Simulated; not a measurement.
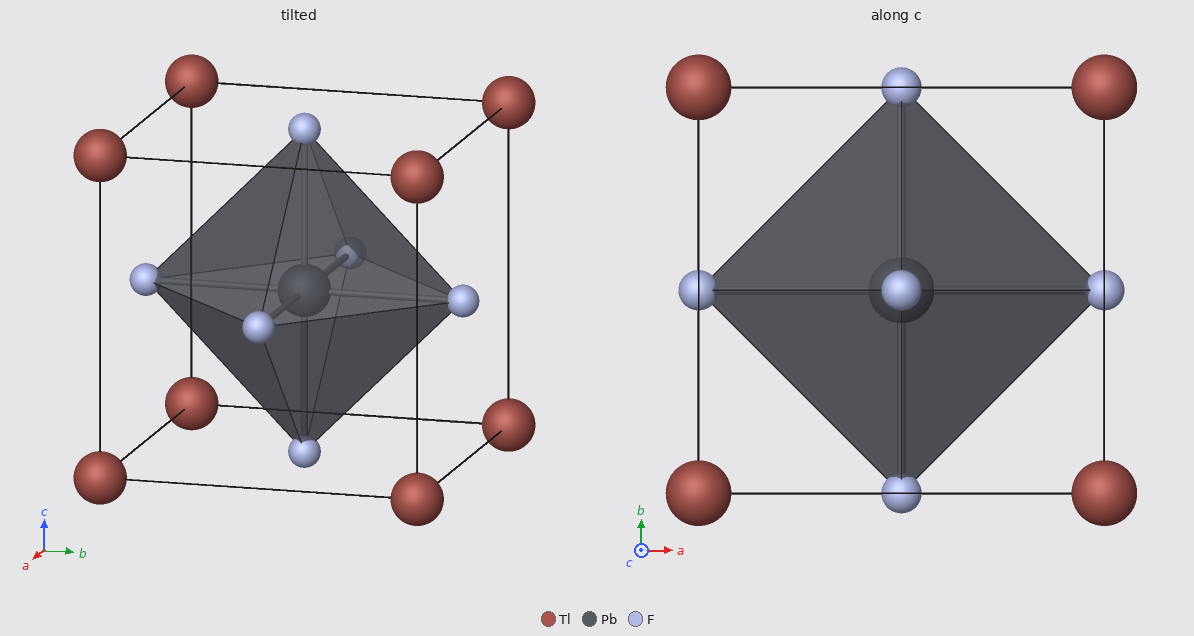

Structure drawing (polyhedral), viewed slightly off an axis and along the c axis. Lines trace the edges of the unit cell.

TlPbF$_{3}$, a = 4.778 Å, b = 4.778 Å, c = 4.802 Å, α = 90.00°, β = 90.00°, γ = 90.00°. Strictly the space group is P4/mmm (No. 123, within 0.01 Å). It is a distorted form of a primitive cubic structure, space group Pm-3m (No. 221) within 0.25 Å: cubic perovskite. The structure comes from a structure type filled with these elements by a generator (whether the compound takes this form wasn't checked). The cell was then strained or its atoms displaced on purpose. A calculation with the program used it as input.

This one geometry was computed with an electronic-structure code (DFT, plane waves, PAW) at three levels of theory: HSE06, r2SCAN and PBE. It was relaxed with r2SCAN and then strained.

Question: Which level gives the highest pressure at this volume, and what does that say about its equilibrium volume?

Answer: Highest: PBE (1.9 GPa), which points to the largest equilibrium volume. Lowest, with the smallest volume: r2SCAN (-0.3 GPa). Levels within 0.5 GPa of each other can't be told apart.

Question: How does the band gap change with the level of theory?

Answer: PBE: a gap of 1.62 eV, indirect; r2SCAN: a gap of 1.86 eV, indirect; HSE06: a gap of 2.48 eV, indirect.

Question: Collect the results in a table.

Answer:
| level | cutoff (eV) | k-mesh of the run's cell | gap (eV) | pressure (GPa) |
| --- | --- | --- | --- | --- |
| HSE06 | 420 | 4×4×4 | 2.48 | 1.0 |
| r2SCAN | 500 | 6×6×6 | 1.86 | -0.3 |
| PBE | 420 | 6×6×6 | 1.62 | 1.9 |

Gaps are taken on the k-mesh, the band path or extra points of each run.

Wall time of the runs with 5 atoms in the input: PBE single point, 11 s; r2SCAN single point, 26 s; HSE06 single point, 4.9 min. They ran on 2 threads (processor not recorded). This isn't a like-for-like benchmark. The program was a development build.
